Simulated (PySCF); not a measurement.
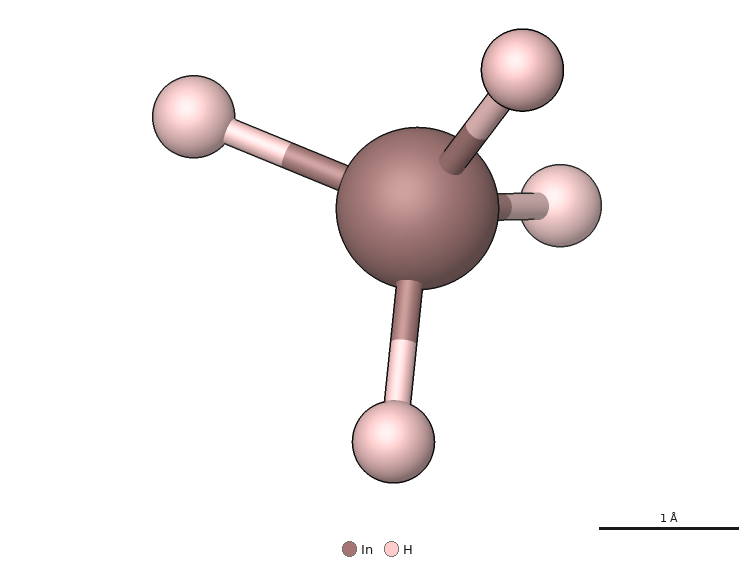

Every bond is drawn as one stick, whatever its order.

State: charge −1, singlet. Computed geometry: PBE0/def2-TZVPD with core potentials optimisation.

Question: What is the molecular formula?

Answer: InH4(-), 5 atoms: 1 indium and 4 hydrogen.

Question: How many bonds of each kind are drawn?

Answer: 4 In–H.

Question: What is its SMILES?

Answer: [InH4-]

Question: How many sets of symmetry-equivalent atoms are there?

Answer: 2: 1 In, 4 H.

Cost: the run behind this (5 atoms in its input) took 11 s of wall time on 4 threads (processor not recorded).
